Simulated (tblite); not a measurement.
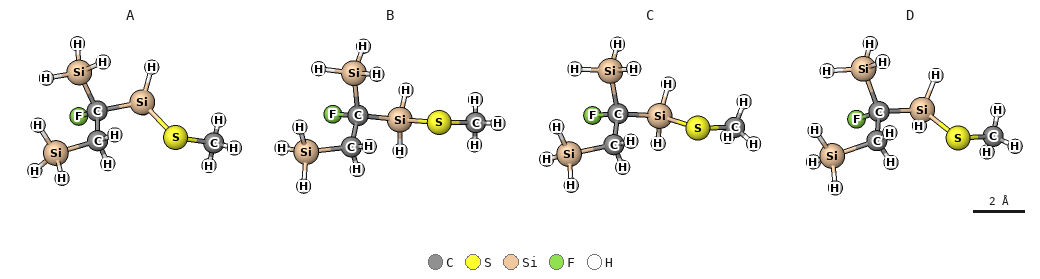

4 geometries from one relaxation of C$_{3}$H$_{13}$FSSi$_{3}$, in shuffled order. Style: ball-and-stick. Shown from a free direction.

Level of theory: GFN2-xTB geometry optimisation, gas phase (tblite 0.8.0). 

Question: Order the frames from highest to lowest energy.

Answer: A, D, C, B. They are steps 0, 52, 109, 196, at +15.2 kcal/mol, +1.95 kcal/mol, +0.69 kcal/mol relative to the last. Over 196 geometry steps the energy falls by 15.2 kcal/mol. The atom that moves furthest after the best rigid fit is an H atom (1.73 Å). By element the largest moves are H 1.73 Å, C 0.81 Å, Si 0.76 Å, S 0.65 Å, F 0.33 Å. Among the contacts that change: Si–Si 3.402 → 3.676 Å, C–Si 1.844 → 1.907 Å, C–Si 1.866 → 1.926 Å, C–F 1.370 → 1.423 Å. Bond angles that change, for instance: C–S–Si 110.5° → 98.9°, F–C–C 113.6° → 107.7°, H–Si–H 106.0° → 111.3°. Groups turn about C–Si by about 55°, C–S by about 30°, S–Si by about 25°.

Cost: a run of the GFN2-xTB geometry optimisation behind this (21 atoms in its input) took 4.7 s (wall time) on one thread of Intel Xeon, with a peak memory of 0.18 GiB. The host was shared with other jobs.
